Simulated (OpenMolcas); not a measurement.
# A workflow on C5H5N (E-2,4-pentadienenitrile)

Aim: the energy (HF/ANO-S-MB), then a single-point energy (CASSCF(2,2)/ANO-S-VDZP), then the energy (CASPT2(2,2)/ANO-S-VDZP) of C5H5N (E-2,4-pentadienenitrile). 

The calculation is run with OpenMolcas 26.06.

### 1 The molecule

The species is C5H5N (11 atoms), meant as a singlet with charge 0. As SMILES, `C=C/C=C/C#N`. The coordinates come from a GFN2-xTB relaxation. This is one conformer, not always the lowest.

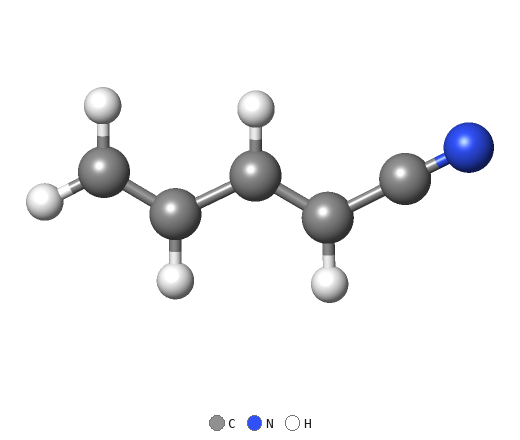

The structure, seen from a chosen angle (carbon grey, nitrogen blue, hydrogen white).

### 2 The energy at HF/ANO-S-MB (run 1)

mol.xyz

```xyz
11

C      1.633490    -1.382200    -0.554920
C      0.590390    -0.580690    -0.758590
C     -0.085530     0.115660     0.304280
C     -1.140430     0.922410     0.105760
C     -1.786200     1.591890     1.156590
N     -2.319600     2.141630     2.011730
H      2.124780    -1.894630    -1.363540
H      2.028920    -1.551510     0.433280
H      0.207850    -0.424200    -1.759160
H      0.292480    -0.033610     1.307720
H     -1.546150     1.095260    -0.883140
```

step1.input

```
* C5H5N Hartree-Fock

&GATEWAY
 Coord
 mol.xyz
 Basis
 ANO-S-MB
 Group
 NoSym

&SEWARD

&SCF
 PrOrbitals
 1 1
```

Command:

```sh
$ export MOLCAS_MEM=1860
$ pymolcas step1.input > step1.log
```

Output, shortened:

```text
--- Start Module: gateway ---
[...]
--- Stop Module: gateway /rc=_RC_ALL_IS_WELL_ ---
--- Start Module: seward ---
[...]
      Basis functions           35
--- Stop Module: seward /rc=_RC_ALL_IS_WELL_ ---
[...]
--- Start Module: scf ---
[...]
       Convergence after  13 Iterations
[...]
::    Total SCF energy                               -246.0770627628
[...]
      Total spin, S                                     0.0000000000
[...]
      Total electronic charge=   42.000000
      Total            charge=   -0.000000
[...]
      Dipole Moment (debye):
      Origin of the operator (angstrom)=   -0.4910    0.4449    0.3659
                   X=  2.5214E+00               Y= -2.3757E+00               Z= -2.4969E+00           Total=  4.2704E+00
      Quadrupole Moment (debye*angstrom):
[...]
--- Stop Module: scf /rc=_RC_ALL_IS_WELL_ ---
[...]
```

Run time: 2.5 s. Hardware: 1 thread of Arm Neoverse V1, shared host; peak memory 0.37 GiB.

### 3 The energy at CASSCF(2,2)/ANO-S-VDZP (RICD fitting) (run 2)

mol.xyz is that of step 2.

step2.inp

```
&gateway
  coord=mol.xyz
  basis=ANO-S-MB
  group=NoSym

&seward

&rasscf
  fileorb=$CurrDir/step1.ScfOrb
  spin=1
  nactel=2 0 0
  inactive=20
  ras2=2
  orblisting=Nothing
>>> COPY $Project.RunFile RUNFIL1
>>> COPY $Project.RasOrb INPORB

&gateway
  coord=mol.xyz
  basis=ANO-S-VDZP
  group=NoSym
  ricd

&seward
>>> COPY $Project.RunFile RUNFIL2

&expbas

&rasscf
  fileorb=$Project.ExpOrb
  spin=1
  nactel=2 0 0
  inactive=20
  ras2=2
  orblisting=Nothing
```

Command:

```sh
$ export MOLCAS_MEM=1860
$ pymolcas step2.inp > step2.log
```

Output, shortened:

```text
--- Start Module: gateway ---
[...]
--- Stop Module: gateway /rc=_RC_ALL_IS_WELL_ ---
[...]
      Basis functions           35
[...]
      Number of active orbitals                  2
[...]
      Spin quantum number                      0.0
[...]
      Active orbitals                            2
[...]
      Number of CSFs                             3
[...]
      Number of root(s) required                 1
[...]
      Convergence after 16 iterations
[...]
      printout of CI-coefficients larger than  0.05 for root  1
      energy=    -246.104790
      conf/sym  11     Coeff  Weight
             1  20   0.97582 0.95223
             3  02  -0.21856 0.04777
      Natural orbitals and occupation numbers for root  1
      sym 1:   1.904459   0.095541
      ************************************************************************************************************************
      *                                                    Final results                                                     *
[...]
::    RASSCF root number  1 Total energy:   -246.10479025
[...]
      Basis functions          109
[...]
--- Start Module: expbas ---
[...]
--- Stop Module: expbas /rc=_RC_ALL_IS_WELL_ ---
--- Start Module: rasscf ---
[...]
      Convergence after 12 iterations
[...]
      Natural orbitals and occupation numbers for root  1
      sym 1:   1.917682   0.082318
      ************************************************************************************************************************
      *                                                    Final results                                                     *
[...]
::    RASSCF root number  1 Total energy:   -246.72079068
[...]
      Total electronic charge=   42.000000
      Total            charge=   -0.000000
[...]
      Dipole Moment (debye):
      Origin of the operator (angstrom)=   -0.4910    0.4449    0.3659
                   X=  2.6542E+00               Y= -2.5581E+00               Z= -3.0197E+00           Total=  4.7652E+00
      Quadrupole Moment (debye*angstrom):
[...]
--- Stop Module: rasscf /rc=_RC_ALL_IS_WELL_ ---
[...]
```

Run time: 11 s. Hardware: 1 thread of Arm Neoverse V1, shared host; peak memory 0.37 GiB.

### 4 The energy at CASPT2(2,2)/ANO-S-VDZP (RICD fitting, ipea shift 0.25 Eh, pt2 variant SS) (run 3)

mol.xyz is that of step 3.

step3.inp

```
* C5H5N CASPT2
&GATEWAY
COORD=mol.xyz
BASIS=ANO-S-VDZP
GROUP=NoSym
RICD
&SEWARD
&RASSCF
FILEORB=$CurrDir/step2.RasOrb
SPIN=1
NACTEL=2 0 0
INACTIVE=20
RAS2=2
ORBLISTING=Nothing
&CASPT2
IMAGINARY=0.2
```

Command:

```sh
$ export MOLCAS_MEM=1860
$ pymolcas step3.inp > step3.log
```

Output, shortened:

```text
--- Start Module: gateway ---
[...]
--- Stop Module: gateway /rc=_RC_ALL_IS_WELL_ ---
[...]
      Basis functions          109
[...]
--- Start Module: rasscf ---
[...]
      Number of active orbitals                  2
[...]
      Spin quantum number                      0.0
[...]
      Active orbitals                            2
[...]
      Number of CSFs                             3
[...]
      Number of root(s) required                 1
[...]
      Convergence after  4 iterations
[...]
      printout of CI-coefficients larger than  0.05 for root  1
      energy=    -246.720791
      conf/sym  11     Coeff  Weight
             1  20   0.97920 0.95884
             3  02  -0.20288 0.04116
      Natural orbitals and occupation numbers for root  1
      sym 1:   1.917683   0.082317
      ************************************************************************************************************************
      *                                                    Final results                                                     *
[...]
::    RASSCF root number  1 Total energy:   -246.72079068
[...]
      Total electronic charge=   42.000000
      Total            charge=   -0.000000
[...]
      Dipole Moment (debye):
      Origin of the operator (angstrom)=   -0.4910    0.4449    0.3659
                   X=  2.6543E+00               Y= -2.5582E+00               Z= -3.0198E+00           Total=  4.7653E+00
      Quadrupole Moment (debye*angstrom):
[...]
--- Stop Module: rasscf /rc=_RC_ALL_IS_WELL_ ---
[...]
--- Start Module: caspt2 ---
[...]
      E2 (Variational):          -0.7577994766
      Total energy:            -247.4785901590
[...]
      Reference weight:           0.77893
[...]
::    CASPT2 Root  1     Total energy:   -247.47859016
[...]
--- Stop Module: caspt2 /rc=_RC_ALL_IS_WELL_ ---
[...]
```

Run time: 7.8 s. Hardware: 1 thread of Arm Neoverse V1, shared host; peak memory 0.096 GiB.

### 5 Results

```
                                                     quantity          value
                             run 1, HF/ANO-S-MB: total energy  -246.07706 Eh
                            run 1, HF/ANO-S-MB: dipole moment         4.27 D
                              run 1, HF/ANO-S-MB: HOMO energy      -12.45 eV
                              run 1, HF/ANO-S-MB: LUMO energy       -0.82 eV
                            run 1, HF/ANO-S-MB: HOMO–LUMO gap       11.64 eV
                  run 2, CASSCF(2,2)/ANO-S-VDZP: total energy  -246.72079 Eh
run 2, CASSCF(2,2)/ANO-S-VDZP: dipole moment (CASSCF density)         4.77 D
                  run 3, CASPT2(2,2)/ANO-S-VDZP: total energy  -247.47859 Eh
run 3, CASPT2(2,2)/ANO-S-VDZP: dipole moment (CASSCF density)         4.77 D
```

What this shows: Mulliken charges (run 1, HF/ANO-S-MB) run from -0.44 on C1 to +0.27 on H11; they depend strongly on the basis. Mulliken charges (run 2, CASSCF(2,2)/ANO-S-VDZP) run from -0.26 on N6 to +0.16 on C5; they depend strongly on the basis.
